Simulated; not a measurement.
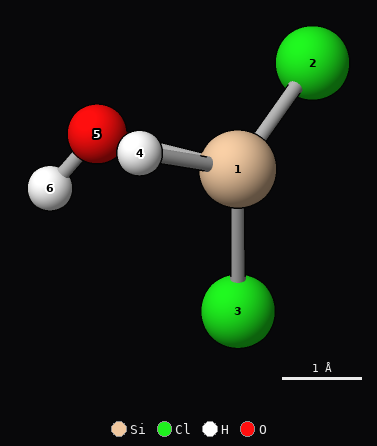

The starting structure (ball-and-stick view, seen at a tilt; atoms are numbered from 1 in the order of the input). Bond lengths as drawn: Cl–Si 2.08 to 2.09 Å, H–O 0.99 Å, H–Si 1.64 Å and O–Si 1.85 Å.

## Molecular dynamics of SiH2Cl2O (part 1 of 3)

The run: molecular dynamics of SiH2Cl2O. Method and program: RKS LDA/def2-SVPD.

It belongs to a series of runs on one base structure; here: dynamics from the highest image of the converged band. Figures and captions count atoms from 1; the log counts them from 0 in places.

**Input file**
```yaml
crystal:
  periodic: [false, false, false]
  atoms:
    - { symbol: Si, position_ang: [0.104396, -0.79551, 0.091266] }
    - { symbol: Cl, position_ang: [1.752938, -1.132192, -1.126549] }
    - { symbol: Cl, position_ang: [-1.527745, -0.732084, -1.216056] }
    - { symbol: H, position_ang: [-0.056928, 0.093847, 1.464119] }
    - { symbol: O, position_ang: [0.231671, 0.99141, 0.545178] }
    - { symbol: H, position_ang: [-0.50433, 1.574428, 0.24214] }
basis:
  gaussian: { orbitals: def2-SVPD }
hamiltonian:
  xc: lda
md:
  timestep: 0.5
  n_steps: 200
  ensemble: nve
  temperature: 300.0
  initial_velocities: maxwell_boltzmann
  seed: 6561
```

Machine: 2 threads of Intel Xeon (Granite Rapids), 16 GiB of memory available, shared host.

Launched with:
```bash
dft run input.yaml --threads 2 --pin off --max-ram 3072MiB --backend cpu --events-out ev --progress --plain --runs-dir out
```

**Output**
```
Engine: dft, x86_64-unknown-linux-gnu
Functional definition: SPW92
  exchange = slater_x
  correlation = pw_c
1093 factors; their error is unknown
mean field evaluation 1: about -34859.0169 eV, gradient 5.8e1 eV
mean field evaluation 2: about -34800.1314 eV, gradient 1.6e2 eV
mean field evaluation 4: about -34864.5133 eV, gradient 1.5e1 eV
mean field evaluation 8: about -34865.2505 eV, gradient 7.3e-2 eV
mean field evaluation 16: about -34865.2162 eV, gradient 8.1e-5 eV
mean field -34865.21618642 eV, -1281.2730623587 hartree, gradient 8.1e-5 eV, S^2 0.000000; 0 other end points of the search recorded, 0 dependent functions left out
the calculation of the forces begins
reference -34865.21623145 eV, -1281.2730640136 hartree; 29, 29 occupied and 88, 88 virtual orbitals, 1093 factors
md step     0: t =     0.00 fs  T =   300.0 K  F+E_penalty+E_count = -34865.21618642 eV  E_kin = 0.155112 eV  conserved = -34865.06107442 eV  (28 SCF iters)
these checks for a lower state are left out or cut short: starts, cluster_reference, orbital_swaps, neighbouring_geometries, increment
1093 factors; their error is unknown
mean field -34865.21580602 eV, -1281.2730483791 hartree, gradient 1.1e-5 eV, S^2 0.000000; 0 other end points of the search recorded, 0 dependent functions left out
the calculation of the forces begins
reference -34865.21585110 eV, -1281.2730500357 hartree; 29, 29 occupied and 88, 88 virtual orbitals, 1093 factors
md step     1: t =     0.50 fs  T =   299.3 K  F+E_penalty+E_count = -34865.21580602 eV  E_kin = 0.154744 eV  conserved = -34865.06106163 eV  (31 SCF iters)
[... from here on the SCF iterations and repeated set-up lines of each step are left out, up to the last step ...]
md step     2: t =     1.00 fs  T =   297.6 K  F+E_penalty+E_count = -34865.21492475 eV  E_kin = 0.153896 eV  conserved = -34865.06102895 eV  (32 SCF iters)
md step     3: t =     1.50 fs  T =   296.1 K  F+E_penalty+E_count = -34865.21406579 eV  E_kin = 0.153080 eV  conserved = -34865.06098608 eV  (32 SCF iters)
md step     4: t =     2.00 fs  T =   295.9 K  F+E_penalty+E_count = -34865.21391943 eV  E_kin = 0.152976 eV  conserved = -34865.06094346 eV  (32 SCF iters)
md step     5: t =     2.50 fs  T =   298.4 K  F+E_penalty+E_count = -34865.21517881 eV  E_kin = 0.154270 eV  conserved = -34865.06090870 eV  (33 SCF iters)
md step     6: t =     3.00 fs  T =   304.7 K  F+E_penalty+E_count = -34865.21841947 eV  E_kin = 0.157535 eV  conserved = -34865.06088442 eV  (33 SCF iters)
md step     7: t =     3.50 fs  T =   315.6 K  F+E_penalty+E_count = -34865.22405845 eV  E_kin = 0.163191 eV  conserved = -34865.06086761 eV  (32 SCF iters)
md step     8: t =     4.00 fs  T =   331.8 K  F+E_penalty+E_count = -34865.23240294 eV  E_kin = 0.171552 eV  conserved = -34865.06085071 eV  (33 SCF iters)
md step     9: t =     4.50 fs  T =   353.8 K  F+E_penalty+E_count = -34865.24377017 eV  E_kin = 0.182946 eV  conserved = -34865.06082449 eV  (32 SCF iters)
md step    10: t =     5.00 fs  T =   382.7 K  F+E_penalty+E_count = -34865.25863298 eV  E_kin = 0.197851 eV  conserved = -34865.06078208 eV  (33 SCF iters)
md step    11: t =     5.50 fs  T =   419.7 K  F+E_penalty+E_count = -34865.27772676 eV  E_kin = 0.217004 eV  conserved = -34865.06072275 eV  (33 SCF iters)
md step    12: t =     6.00 fs  T =   466.9 K  F+E_penalty+E_count = -34865.30205832 eV  E_kin = 0.241404 eV  conserved = -34865.06065415 eV  (31 SCF iters)
md step    13: t =     6.50 fs  T =   526.5 K  F+E_penalty+E_count = -34865.33279084 eV  E_kin = 0.272201 eV  conserved = -34865.06058938 eV  (31 SCF iters)
md step    14: t =     7.00 fs  T =   600.5 K  F+E_penalty+E_count = -34865.37104536 eV  E_kin = 0.310504 eV  conserved = -34865.06054098 eV  (31 SCF iters)
md step    15: t =     7.50 fs  T =   690.9 K  F+E_penalty+E_count = -34865.41771239 eV  E_kin = 0.357198 eV  conserved = -34865.06051454 eV  (31 SCF iters)
md step    16: t =     8.00 fs  T =   798.5 K  F+E_penalty+E_count = -34865.47337203 eV  E_kin = 0.412867 eV  conserved = -34865.06050545 eV  (31 SCF iters)
md step    17: t =     8.50 fs  T =   924.2 K  F+E_penalty+E_count = -34865.53836424 eV  E_kin = 0.477862 eV  conserved = -34865.06050269 eV  (30 SCF iters)
md step    18: t =     9.00 fs  T =  1068.5 K  F+E_penalty+E_count = -34865.61295742 eV  E_kin = 0.552461 eV  conserved = -34865.06049601 eV  (31 SCF iters)
md step    19: t =     9.50 fs  T =  1232.1 K  F+E_penalty+E_count = -34865.69750620 eV  E_kin = 0.637023 eV  conserved = -34865.06048355 eV  (31 SCF iters)
md step    20: t =    10.00 fs  T =  1415.8 K  F+E_penalty+E_count = -34865.79248704 eV  E_kin = 0.732013 eV  conserved = -34865.06047421 eV  (31 SCF iters)
md step    21: t =    10.50 fs  T =  1620.5 K  F+E_penalty+E_count = -34865.89836081 eV  E_kin = 0.837872 eV  conserved = -34865.06048860 eV  (31 SCF iters)
md step    22: t =    11.00 fs  T =  1846.5 K  F+E_penalty+E_count = -34866.01526846 eV  E_kin = 0.954715 eV  conserved = -34865.06055351 eV  (31 SCF iters)
md step    23: t =    11.50 fs  T =  2092.6 K  F+E_penalty+E_count = -34866.14263488 eV  E_kin = 1.081937 eV  conserved = -34865.06069789 eV  (31 SCF iters)
md step    24: t =    12.00 fs  T =  2355.4 K  F+E_penalty+E_count = -34866.27877918 eV  E_kin = 1.217840 eV  conserved = -34865.06093875 eV  (31 SCF iters)
md step    25: t =    12.50 fs  T =  2629.2 K  F+E_penalty+E_count = -34866.42068494 eV  E_kin = 1.359409 eV  conserved = -34865.06127608 eV  (30 SCF iters)
md step    26: t =    13.00 fs  T =  2905.7 K  F+E_penalty+E_count = -34866.56403771 eV  E_kin = 1.502351 eV  conserved = -34865.06168688 eV  (31 SCF iters)
md step    27: t =    13.50 fs  T =  3174.8 K  F+E_penalty+E_count = -34866.70359680 eV  E_kin = 1.641474 eV  conserved = -34865.06212323 eV  (31 SCF iters)
md step    28: t =    14.00 fs  T =  3425.9 K  F+E_penalty+E_count = -34866.83387184 eV  E_kin = 1.771342 eV  conserved = -34865.06253032 eV  (31 SCF iters)
md step    29: t =    14.50 fs  T =  3649.7 K  F+E_penalty+E_count = -34866.94989901 eV  E_kin = 1.887039 eV  conserved = -34865.06286007 eV  (31 SCF iters)
md step    30: t =    15.00 fs  T =  3838.8 K  F+E_penalty+E_count = -34867.04788546 eV  E_kin = 1.984800 eV  conserved = -34865.06308549 eV  (31 SCF iters)
md step    31: t =    15.50 fs  T =  3988.7 K  F+E_penalty+E_count = -34867.12553732 eV  E_kin = 2.062333 eV  conserved = -34865.06320465 eV  (31 SCF iters)
md step    32: t =    16.00 fs  T =  4097.9 K  F+E_penalty+E_count = -34867.18202708 eV  E_kin = 2.118793 eV  conserved = -34865.06323370 eV  (31 SCF iters)
md step    33: t =    16.50 fs  T =  4167.0 K  F+E_penalty+E_count = -34867.21771932 eV  E_kin = 2.154525 eV  conserved = -34865.06319443 eV  (31 SCF iters)
md step    34: t =    17.00 fs  T =  4198.4 K  F+E_penalty+E_count = -34867.23384485 eV  E_kin = 2.170741 eV  conserved = -34865.06310396 eV  (31 SCF iters)
md step    35: t =    17.50 fs  T =  4195.6 K  F+E_penalty+E_count = -34867.23225418 eV  E_kin = 2.169279 eV  conserved = -34865.06297524 eV  (30 SCF iters)
md step    36: t =    18.00 fs  T =  4163.0 K  F+E_penalty+E_count = -34867.21525370 eV  E_kin = 2.152435 eV  conserved = -34865.06281886 eV  (31 SCF iters)
md step    37: t =    18.50 fs  T =  4105.7 K  F+E_penalty+E_count = -34867.18546782 eV  E_kin = 2.122818 eV  conserved = -34865.06265010 eV  (29 SCF iters)
md step    38: t =    19.00 fs  T =  4029.0 K  F+E_penalty+E_count = -34867.14565201 eV  E_kin = 2.083167 eV  conserved = -34865.06248543 eV  (31 SCF iters)
md step    39: t =    19.50 fs  T =  3938.0 K  F+E_penalty+E_count = -34867.09845951 eV  E_kin = 2.036118 eV  conserved = -34865.06234190 eV  (31 SCF iters)
md step    40: t =    20.00 fs  T =  3837.2 K  F+E_penalty+E_count = -34867.04619692 eV  E_kin = 1.983965 eV  conserved = -34865.06223167 eV  (31 SCF iters)
md step    41: t =    20.50 fs  T =  3729.8 K  F+E_penalty+E_count = -34866.99063863 eV  E_kin = 1.928478 eV  conserved = -34865.06216046 eV  (30 SCF iters)
md step    42: t =    21.00 fs  T =  3618.3 K  F+E_penalty+E_count = -34866.93294721 eV  E_kin = 1.870822 eV  conserved = -34865.06212519 eV  (30 SCF iters)
md step    43: t =    21.50 fs  T =  3503.8 K  F+E_penalty+E_count = -34866.87372938 eV  E_kin = 1.811614 eV  conserved = -34865.06211542 eV  (30 SCF iters)
md step    44: t =    22.00 fs  T =  3386.8 K  F+E_penalty+E_count = -34866.81321336 eV  E_kin = 1.751099 eV  conserved = -34865.06211419 eV  (31 SCF iters)
md step    45: t =    22.50 fs  T =  3267.5 K  F+E_penalty+E_count = -34866.75150998 eV  E_kin = 1.689405 eV  conserved = -34865.06210490 eV  (30 SCF iters)
md step    46: t =    23.00 fs  T =  3146.4 K  F+E_penalty+E_count = -34866.68887288 eV  E_kin = 1.626796 eV  conserved = -34865.06207650 eV  (31 SCF iters)
md step    47: t =    23.50 fs  T =  3024.6 K  F+E_penalty+E_count = -34866.62586712 eV  E_kin = 1.563838 eV  conserved = -34865.06202882 eV  (31 SCF iters)
md step    48: t =    24.00 fs  T =  2903.8 K  F+E_penalty+E_count = -34866.56336579 eV  E_kin = 1.501391 eV  conserved = -34865.06197492 eV  (30 SCF iters)
md step    49: t =    24.50 fs  T =  2785.9 K  F+E_penalty+E_count = -34866.50234833 eV  E_kin = 1.440412 eV  conserved = -34865.06193584 eV  (31 SCF iters)
md step    50: t =    25.00 fs  T =  2672.2 K  F+E_penalty+E_count = -34866.44356933 eV  E_kin = 1.381635 eV  conserved = -34865.06193441 eV  (31 SCF iters)
md step    51: t =    25.50 fs  T =  2563.1 K  F+E_penalty+E_count = -34866.38721039 eV  E_kin = 1.325222 eV  conserved = -34865.06198825 eV  (30 SCF iters)
md step    52: t =    26.00 fs  T =  2457.3 K  F+E_penalty+E_count = -34866.33261769 eV  E_kin = 1.270509 eV  conserved = -34865.06210883 eV  (31 SCF iters)
md step    53: t =    26.50 fs  T =  2351.5 K  F+E_penalty+E_count = -34866.27814475 eV  E_kin = 1.215840 eV  conserved = -34865.06230442 eV  (31 SCF iters)
md step    54: t =    27.00 fs  T =  2240.6 K  F+E_penalty+E_count = -34866.22105643 eV  E_kin = 1.158473 eV  conserved = -34865.06258353 eV  (30 SCF iters)
md step    55: t =    27.50 fs  T =  2116.9 K  F+E_penalty+E_count = -34866.15747196 eV  E_kin = 1.094528 eV  conserved = -34865.06294420 eV  (31 SCF iters)
md step    56: t =    28.00 fs  T =  1971.1 K  F+E_penalty+E_count = -34866.08248205 eV  E_kin = 1.019127 eV  conserved = -34865.06335532 eV  (29 SCF iters)
md step    57: t =    28.50 fs  T =  1792.9 K  F+E_penalty+E_count = -34865.99074001 eV  E_kin = 0.927013 eV  conserved = -34865.06372701 eV  (31 SCF iters)
md step    58: t =    29.00 fs  T =  1574.4 K  F+E_penalty+E_count = -34865.87793296 eV  E_kin = 0.814044 eV  conserved = -34865.06388900 eV  (31 SCF iters)
md step    59: t =    29.50 fs  T =  1314.7 K  F+E_penalty+E_count = -34865.74338069 eV  E_kin = 0.679765 eV  conserved = -34865.06361601 eV  (31 SCF iters)
md step    60: t =    30.00 fs  T =  1026.3 K  F+E_penalty+E_count = -34865.59335006 eV  E_kin = 0.530629 eV  conserved = -34865.06272056 eV  (30 SCF iters)
md step    61: t =    30.50 fs  T =   739.5 K  F+E_penalty+E_count = -34865.44359442 eV  E_kin = 0.382374 eV  conserved = -34865.06122030 eV  (30 SCF iters)
md step    62: t =    31.00 fs  T =   501.3 K  F+E_penalty+E_count = -34865.31866521 eV  E_kin = 0.259183 eV  conserved = -34865.05948210 eV  (32 SCF iters)
md step    63: t =    31.50 fs  T =   363.3 K  F+E_penalty+E_count = -34865.24603220 eV  E_kin = 0.187860 eV  conserved = -34865.05817173 eV  (32 SCF iters)
md step    64: t =    32.00 fs  T =   363.8 K  F+E_penalty+E_count = -34865.24602310 eV  E_kin = 0.188118 eV  conserved = -34865.05790506 eV  (32 SCF iters)
md step    65: t =    32.50 fs  T =   510.4 K  F+E_penalty+E_count = -34865.32271051 eV  E_kin = 0.263883 eV  conserved = -34865.05882755 eV  (31 SCF iters)
md step    66: t =    33.00 fs  T =   776.0 K  F+E_penalty+E_count = -34865.46175470 eV  E_kin = 0.401246 eV  conserved = -34865.06050919 eV  (31 SCF iters)
md step    67: t =    33.50 fs  T =  1111.0 K  F+E_penalty+E_count = -34865.63668383 eV  E_kin = 0.574419 eV  conserved = -34865.06226444 eV  (31 SCF iters)
md step    68: t =    34.00 fs  T =  1461.3 K  F+E_penalty+E_count = -34865.81913382 eV  E_kin = 0.755567 eV  conserved = -34865.06356727 eV  (31 SCF iters)
md step    69: t =    34.50 fs  T =  1784.7 K  F+E_penalty+E_count = -34865.98701966 eV  E_kin = 0.922786 eV  conserved = -34865.06423405 eV  (31 SCF iters)
md step    70: t =    35.00 fs  T =  2056.7 K  F+E_penalty+E_count = -34866.12775517 eV  E_kin = 1.063404 eV  conserved = -34865.06435115 eV  (31 SCF iters)
md step    71: t =    35.50 fs  T =  2269.1 K  F+E_penalty+E_count = -34866.23735178 eV  E_kin = 1.173238 eV  conserved = -34865.06411364 eV  (31 SCF iters)
md step    72: t =    36.00 fs  T =  2425.3 K  F+E_penalty+E_count = -34866.31767948 eV  E_kin = 1.253973 eV  conserved = -34865.06370612 eV  (31 SCF iters)
md step    73: t =    36.50 fs  T =  2534.5 K  F+E_penalty+E_count = -34866.37367995 eV  E_kin = 1.310419 eV  conserved = -34865.06326057 eV  (31 SCF iters)
md step    74: t =    37.00 fs  T =  2608.0 K  F+E_penalty+E_count = -34866.41129327 eV  E_kin = 1.348440 eV  conserved = -34865.06285329 eV  (31 SCF iters)
md step    75: t =    37.50 fs  T =  2656.8 K  F+E_penalty+E_count = -34866.43619580 eV  E_kin = 1.373677 eV  conserved = -34865.06251882 eV  (29 SCF iters)
md step    76: t =    38.00 fs  T =  2690.1 K  F+E_penalty+E_count = -34866.45316445 eV  E_kin = 1.390898 eV  conserved = -34865.06226633 eV  (31 SCF iters)
md step    77: t =    38.50 fs  T =  2715.0 K  F+E_penalty+E_count = -34866.46585561 eV  E_kin = 1.403766 eV  conserved = -34865.06208953 eV  (31 SCF iters)
md step    78: t =    39.00 fs  T =  2736.5 K  F+E_penalty+E_count = -34866.47685139 eV  E_kin = 1.414879 eV  conserved = -34865.06197210 eV  (31 SCF iters)
md step    79: t =    39.50 fs  T =  2758.0 K  F+E_penalty+E_count = -34866.48787215 eV  E_kin = 1.425979 eV  conserved = -34865.06189325 eV  (31 SCF iters)
md step    80: t =    40.00 fs  T =  2781.7 K  F+E_penalty+E_count = -34866.50007553 eV  E_kin = 1.438243 eV  conserved = -34865.06183219 eV  (31 SCF iters)
md step    81: t =    40.50 fs  T =  2809.5 K  F+E_penalty+E_count = -34866.51437207 eV  E_kin = 1.452600 eV  conserved = -34865.06177235 eV  (31 SCF iters)
md step    82: t =    41.00 fs  T =  2843.1 K  F+E_penalty+E_count = -34866.53168027 eV  E_kin = 1.469975 eV  conserved = -34865.06170527 eV  (31 SCF iters)
md step    83: t =    41.50 fs  T =  2884.5 K  F+E_penalty+E_count = -34866.55304727 eV  E_kin = 1.491411 eV  conserved = -34865.06163640 eV  (31 SCF iters)
md step    84: t =    42.00 fs  T =  2935.9 K  F+E_penalty+E_count = -34866.57957721 eV  E_kin = 1.517997 eV  conserved = -34865.06157999 eV  (31 SCF iters)
md step    85: t =    42.50 fs  T =  2999.1 K  F+E_penalty+E_count = -34866.61220343 eV  E_kin = 1.550649 eV  conserved = -34865.06155470 eV  (31 SCF iters)
md step    86: t =    43.00 fs  T =  3074.9 K  F+E_penalty+E_count = -34866.65140102 eV  E_kin = 1.589827 eV  conserved = -34865.06157378 eV  (31 SCF iters)
md step    87: t =    43.50 fs  T =  3162.9 K  F+E_penalty+E_count = -34866.69698418 eV  E_kin = 1.635346 eV  conserved = -34865.06163852 eV  (31 SCF iters)
md step    88: t =    44.00 fs  T =  3261.5 K  F+E_penalty+E_count = -34866.74808259 eV  E_kin = 1.686343 eV  conserved = -34865.06173999 eV  (31 SCF iters)
md step    89: t =    44.50 fs  T =  3368.0 K  F+E_penalty+E_count = -34866.80327408 eV  E_kin = 1.741408 eV  conserved = -34865.06186623 eV  (31 SCF iters)
md step    90: t =    45.00 fs  T =  3478.9 K  F+E_penalty+E_count = -34866.86076036 eV  E_kin = 1.798750 eV  conserved = -34865.06201065 eV  (31 SCF iters)
md step    91: t =    45.50 fs  T =  3590.2 K  F+E_penalty+E_count = -34866.91845886 eV  E_kin = 1.856283 eV  conserved = -34865.06217608 eV  (31 SCF iters)
```

Time and hardware: the LDA/def2-SVPD dynamics run behind this (6 atoms in its input) took 2.3 min (wall time) on 2 threads of Intel Xeon 6975P-C (Granite Rapids). The machine was shared with other jobs. The program was a development build.
